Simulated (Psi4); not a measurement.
**GaCl: excited-state calculation**

System: GaCl, SMILES [Cl][Ga].
Method: TDA (PBE)/def2-SVP, RKS (Psi4 1.11).

The geometry comes from this level: PBE0-D4/def2-TZVP.

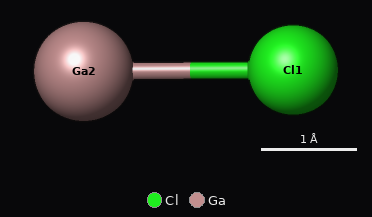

The structure as given in the input (ball-and-stick view, seen on its broad side; atoms are numbered from 1 in the order of the input). Sticks mark near contacts. Bond lengths as drawn: Cl–Ga 2.22 Å.

### Input file (input.inp)
```python
memory 1600 mb

molecule {
  0 1
  Cl     0.00000000     0.00000000    -0.04452195
  Ga     0.00000000     0.00000000     4.14258202
  units bohr
  symmetry c1
}

set {
  basis                def2-SVP
  reference            rks
  puream               true
  scf_type             pk
  dft_radial_points    99
  dft_spherical_points 590
  save_jk              true
}

from psi4.driver.procrouting.response.scf_response import tdscf_excitations
e_tot, wfn = energy('pbe', return_wfn=True)
states = tdscf_excitations(wfn, states=8, tda=True)
```

Launched with:
```bash
psi4 -i input.inp -o input.out -n 1
```

### What the program printed
```
Psi4 1.11 release

   => Loading Basis Set <=

    Name: DEF2-SVP
    Role: ORBITAL
    Keyword: BASIS

         ---------------------------------------------------------
                                   SCF
                              RKS Reference
                        1 Threads,   1525 MiB Core
         ---------------------------------------------------------

  ==> Geometry <==

    Molecular point group: c1
    Full point group: C_inf_v

    Geometry (in Bohr), charge = 0, multiplicity = 1:

       Center              X                  Y                   Z               Mass
    ------------   -----------------  -----------------  -----------------  -----------------
         CL           0.000000000000     0.000000000000    -2.777805826954    34.968852682000
         GA           0.000000000000     0.000000000000     1.409298143046    68.925573500000

  Running in c1 symmetry.

  Rotational constants: A = ************  B =      0.14801  C =      0.14801 [cm^-1]
  Rotational constants: A = ************  B =   4437.29110  C =   4437.29110 [MHz]
  Nuclear repulsion =  125.862649644212212

  Charge       = 0
  Multiplicity = 1
  Electrons    = 48
  Nalpha       = 24
  Nbeta        = 24

  ==> Algorithm <==

  SCF Algorithm Type is PK.
  DIIS enabled.
  MOM disabled.
  Fractional occupation disabled.
  Guess Type is SAD.
  Energy threshold   = 1.00e-06
  Density threshold  = 1.00e-06
  Integral threshold = 1.00e-12

  ==> Primary Basis <==

  Basis Set: DEF2-SVP
    Blend: DEF2-SVP
    Number of shells: 20
    Number of basis functions: 50
    Number of Cartesian functions: 54
    Spherical Harmonics?: true
    Max angular momentum: 2

  ==> DFT Potential <==

   => LibXC <=

    Version 7.1.2

   => Composite Functional: PBE <=

    PBE GGA Exchange-Correlation Functional

    Deriv               =              1
    GGA                 =           TRUE
    Meta                =          FALSE

    Exchange Hybrid     =          FALSE
    MP2 Hybrid          =          FALSE

   => Exchange Functionals <=

    1.0000     XC_GGA_X_PBE

   => Correlation Functionals <=

    1.0000     XC_GGA_C_PBE

   => LibXC Density Thresholds  <==

    XC_GGA_C_PBE:  1.00E-12
    XC_GGA_X_PBE:  1.00E-15

   => Molecular Quadrature <=

    Radial Scheme          =       TREUTLER
    Pruning Scheme         =           NONE
    Nuclear Scheme         =       TREUTLER

    Blocking Scheme        =         OCTREE
    BS radius alpha        =              1
    Pruning alpha          =              1
    Radial Points          =             99
    Spherical Points       =            590
    Total Points           =         108346
    Total Blocks           =            935
    Max Points             =            256
    Max Functions          =             49
    Weights Tolerance      =       1.00E-15

  ==> Integral Setup <==

  Using in-core PK algorithm.
   Calculation information:
      Number of atoms:                   2
      Number of AO shells:              20
      Number of primitives:             48
      Number of atomic orbitals:        54
      Number of basis functions:        50

      Integral cutoff                 1.00e-12
      Number of threads:                 1

  Performing in-core PK
  Using 1626900 doubles for integral storage.
  We computed 20022 shell quartets total.
  Whereas there are 22155 unique shell quartets.

  ==> DiskJK: Disk-Based J/K Matrices <==

    J tasked:                  Yes
    K tasked:                   No
    wK tasked:                  No
    Memory [MiB]:             1024
    Schwarz Cutoff:          1E-12

  Cached 100.0% of DFT collocation blocks in 0.118 [GiB].

  Minimum eigenvalue in the overlap matrix is 3.3185562330E-02.
  Reciprocal condition number of the overlap matrix is 1.0840877642E-02.
    Using symmetric orthogonalization.

  ==> Pre-Iterations <==

  SCF Guess: Superposition of Atomic Densities via on-the-fly atomic UHF (no occupation information).

   -------------------------
    Irrep   Nso     Nmo
   -------------------------
     A         50      50
   -------------------------
    Total      50      50
   -------------------------

  ==> Iterations <==

                        Total Energy        Delta E     RMS |[F,P]|

   @RKS iter SAD: -2380.82542382833617   -2.38083e+03   0.00000e+00
   @RKS iter   1: -2382.39091175731710   -1.56549e+00   5.08525e-02 DIIS/ADIIS
   @RKS iter   2: -2345.00149047555169    3.73894e+01   1.87617e-01 ADIIS
   @RKS iter   3: -2382.52742429910404   -3.75259e+01   6.07253e-02 DIIS/ADIIS
   @RKS iter   4: -2384.24256502563685   -1.71514e+00   2.14558e-03 DIIS/ADIIS
   @RKS iter   5: -2384.24573135636547   -3.16633e-03   1.06184e-03 DIIS/ADIIS
   @RKS iter   6: -2384.24771967014340   -1.98831e-03   5.39484e-04 DIIS/ADIIS
   @RKS iter   7: -2384.24812965162528   -4.09981e-04   6.42564e-05 DIIS
   @RKS iter   8: -2384.24813569735443   -6.04573e-06   9.93159e-06 DIIS
   @RKS iter   9: -2384.24813581909575   -1.21741e-07   1.81555e-06 DIIS
   @RKS iter  10: -2384.24813582717388   -8.07813e-09   5.65566e-08 DIIS
  Energy and wave function converged.

  ==> Post-Iterations <==

   Electrons on quadrature grid:
      Ntotal   =   47.9999997901 ; deviation = -2.099e-07

    Orbital Energies [Eh]
    ---------------------

    Doubly Occupied:

       1A   -370.913118     2A   -100.609086     3A    -45.333434
       4A    -40.189140     5A    -40.189140     6A    -40.187357
       7A     -9.144458     8A     -6.970052     9A     -6.967063
      10A     -6.967063    11A     -5.281438    12A     -3.610577
      13A     -3.610577    14A     -3.605054    15A     -0.752175
      16A     -0.743780    17A     -0.743780    18A     -0.739999
      19A     -0.739999    20A     -0.696602    21A     -0.369477
      22A     -0.268974    23A     -0.268974    24A     -0.234495

    Virtual:

      25A     -0.083746    26A     -0.083746    27A      0.006507
      28A      0.083523    29A      0.233652    30A      0.237275
      31A      0.237275    32A      0.322773    33A      0.322773
      34A      0.324711    35A      0.324711    36A      0.432912
      37A      0.604661    38A      0.743067    39A      0.743068
      40A      0.778277    41A      0.778277    42A      0.830138
      43A      0.929362    44A      0.929362    45A      1.184004
      46A      1.936831    47A      1.936832    48A      1.975746
      49A      1.975746    50A      2.036714

    Final Occupation by Irrep:
              A
    DOCC [    24 ]
    NA   [    24 ]
    NB   [    24 ]

  @RKS Final Energy: -2384.24813582717388

   => Energetics <=

    Nuclear Repulsion Energy =            125.8626496442122118
    One-Electron Energy =               -3569.8386414482597502
    Two-Electron Energy =                1162.5162443053532115
    DFT Exchange-Correlation Energy =    -102.7883883284792432
    Empirical Dispersion Energy =           0.0000000000000000
    VV10 Nonlocal Energy =                  0.0000000000000000
    Total Energy =                      -2384.2481358271738827

Computation Completed

Properties will be evaluated at   0.000000,   0.000000,   0.000000 [a0]

Properties computed using the SCF density matrix

 Multipole Moments:

 ------------------------------------------------------------------------------------
     Multipole            Electronic (a.u.)      Nuclear  (a.u.)        Total (a.u.)
 ------------------------------------------------------------------------------------

 L = 1.  Multiply by 2.5417464519 to convert [e a0] to [Debye]
 Dipole X            :          0.0000000            0.0000000            0.0000000
 Dipole Y            :          0.0000000            0.0000000            0.0000000
 Dipole Z            :          4.2370865           -3.5344566            0.7026299
 Magnitude           :                                                    0.7026299

 ------------------------------------------------------------------------------------

	total time  =          2 seconds =       0.03 minutes

******************************************************************************************
**********                               WARNING                                **********
**********       The names of excited state variables changed between 1.5       **********
**********     and 1.6. For a quick solution, remove the symmetry specifier     **********
**********   from the variable name. For full details, see 'Notes on Psivars'   **********
**********                        in the documentation.                         **********
******************************************************************************************

         ---------------------------------------------------------
                         TDSCF excitation energies
         ---------------------------------------------------------

  ==> Options <==

     Residual threshold  : 1.0000e-04
     Initial guess       : denominators
     Reference           : RHF
     Solver type         : TDA (Davidson)

  ==> Requested Excitations <==

      8 singlet states with A symmetry

  ==> Seeking the lowest 8 singlet states with A symmetry

                         Generalized Davidson Solver

  ==> Options <==

    Max number of iterations        = 60
    Eigenvector tolerance           = 1.0000e-04
    Max number of expansion vectors = 1600

  => Iterations <=
                           Max[D[value]]     Max[|R|]   # vectors
  DavidsonSolver iter   1:   2.81611e-01  7.15153e-02     32
  DavidsonSolver iter   2:   5.68315e-03  1.09093e-02     39
  DavidsonSolver iter   3:   5.25856e-05  2.22352e-03     46
  DavidsonSolver iter   4:   2.26815e-06  2.98912e-04     47
  DavidsonSolver iter   5:   5.31333e-08  5.94194e-05     48      Converged

******************************************************************************************
**********                               WARNING                                **********
**********  Length-gauge rotatory strengths are **NOT** gauge-origin invariant  **********
******************************************************************************************

                                    Excitation Energy         Total Energy        Oscillator Strength             Rotatory Strength
     #   Sym: GS->ES (Trans)        au              eV              au          au (length)    au (velocity)    au (length)    au (velocity)
    ---- -------------------- --------------- --------------- --------------- --------------- --------------- --------------- ---------------
     1        A->A (1 A)       0.17855         4.85848        -2384.06959      0.1136          0.0247          0.0000          0.0000
     2        A->A (1 A)       0.17855         4.85848        -2384.06959      0.1136          0.0247         -0.0000         -0.0000
     3        A->A (1 A)       0.18523         5.04032        -2384.06291      0.0000          0.0000          0.0000          0.0000
     4        A->A (1 A)       0.18906         5.14448        -2384.05908      0.0000          0.0000          0.0000          0.0000
     5        A->A (1 A)       0.18906         5.14448        -2384.05908      0.0000          0.0000          0.0000          0.0000
     6        A->A (1 A)       0.22268         6.05948        -2384.02545      0.0076          0.0418          0.0000         -0.0000
     7        A->A (1 A)       0.28074         7.63924        -2383.96740      0.0086          0.0281          0.0000          0.0000
     8        A->A (1 A)       0.28074         7.63924        -2383.96740      0.0086          0.0281         -0.0000         -0.0000

Contributing excitations
Only contributions with abs(coeff) > 1.00e-01 will be printed:

Excited State    1 (1 A):   0.17855 au   255.19 nm f = 0.1136
  Sums of squares: Xssq =  1.000000e+00
     21a  ->  25a     0.207937 ( 4.324%)
     24a  ->  25a    -0.956010 (91.396%)
     24a  ->  26a     0.181042 ( 3.278%)

Excited State    2 (1 A):   0.17855 au   255.19 nm f = 0.1136
  Sums of squares: Xssq =  1.000000e+00
     21a  ->  26a    -0.207937 ( 4.324%)
     24a  ->  25a     0.181042 ( 3.278%)
     24a  ->  26a     0.956010 (91.396%)

Excited State    3 (1 A):   0.18523 au   245.98 nm f = 0.0000
  Sums of squares: Xssq =  1.000000e+00
     22a  ->  26a    -0.706287 (49.884%)
     23a  ->  25a     0.706287 (49.884%)

Excited State    4 (1 A):   0.18906 au   241.00 nm f = 0.0000
  Sums of squares: Xssq =  1.000000e+00
     22a  ->  25a     0.694681 (48.258%)
     22a  ->  26a    -0.131534 ( 1.730%)
     23a  ->  25a    -0.131534 ( 1.730%)
     23a  ->  26a    -0.694681 (48.258%)

Excited State    5 (1 A):   0.18906 au   241.00 nm f = 0.0000
  Sums of squares: Xssq =  1.000000e+00
     22a  ->  25a     0.131534 ( 1.730%)
     22a  ->  26a     0.694681 (48.258%)
     23a  ->  25a     0.694681 (48.258%)
     23a  ->  26a    -0.131534 ( 1.730%)

Excited State    6 (1 A):   0.22268 au   204.61 nm f = 0.0076
  Sums of squares: Xssq =  1.000000e+00
     21a  ->  27a     0.109907 ( 1.208%)
     22a  ->  25a     0.607615 (36.920%)
     23a  ->  26a     0.607615 (36.920%)
     24a  ->  27a    -0.484009 (23.426%)

Excited State    7 (1 A):   0.28074 au   162.30 nm f = 0.0086
  Sums of squares: Xssq =  1.000000e+00
     21a  ->  26a    -0.139741 ( 1.953%)
     22a  ->  27a    -0.136100 ( 1.852%)
     23a  ->  27a    -0.979656 (95.973%)

Excited State    8 (1 A):   0.28074 au   162.30 nm f = 0.0086
  Sums of squares: Xssq =  1.000000e+00
     21a  ->  25a     0.139740 ( 1.953%)
     22a  ->  27a     0.979656 (95.973%)
     23a  ->  27a    -0.136100 ( 1.852%)

******************************************************************************************
**********                               WARNING                                **********
**********       The names of excited state variables changed between 1.5       **********
**********     and 1.6. For a quick solution, remove the symmetry specifier     **********
**********   from the variable name. For full details, see 'Notes on Psivars'   **********
**********                        in the documentation.                         **********
******************************************************************************************

    Psi4 run time: 0:00:04.51
```

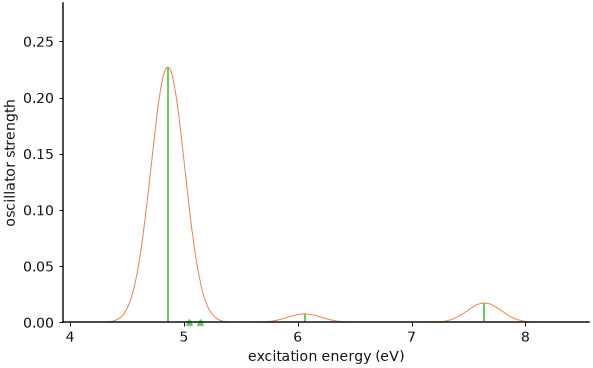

Computed excitations as sticks (degenerate states added up, dark ones marked on the axis), with a Gaussian envelope of 0.35 eV full width at half maximum, scaled to the tallest. Of the 8 states the lowest lies at 4.86 eV (f = 0.114); the strongest line is at 4.86 eV, or 255 nm (f = 0.227, summed over 2 states that lie within 0.004 eV).

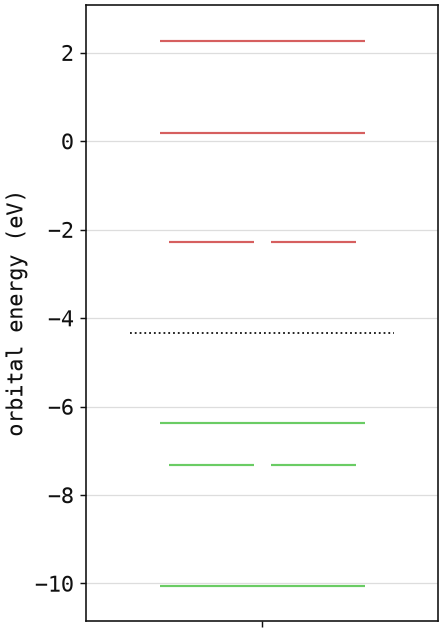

Orbital energies near the frontier; the dotted line parts filled from empty levels, and levels within 0.02 eV of each other stand side by side. Highest filled −6.38 eV, lowest empty −2.28 eV, 4.10 eV apart.

### Summary

- outcome: converged
- total energy: −2384.248136 hartree
- basis functions: 50
- HOMO: −6.38 eV
- LUMO: −2.28 eV
- dipole moment: 1.79 D
- lowest excitation: 4.86 eV
- hardware: 1 thread of Intel Xeon (Granite Rapids), 12 GiB of memory available, shared host
- wall time: 5.4 s
- peak memory: 0.35 GiB
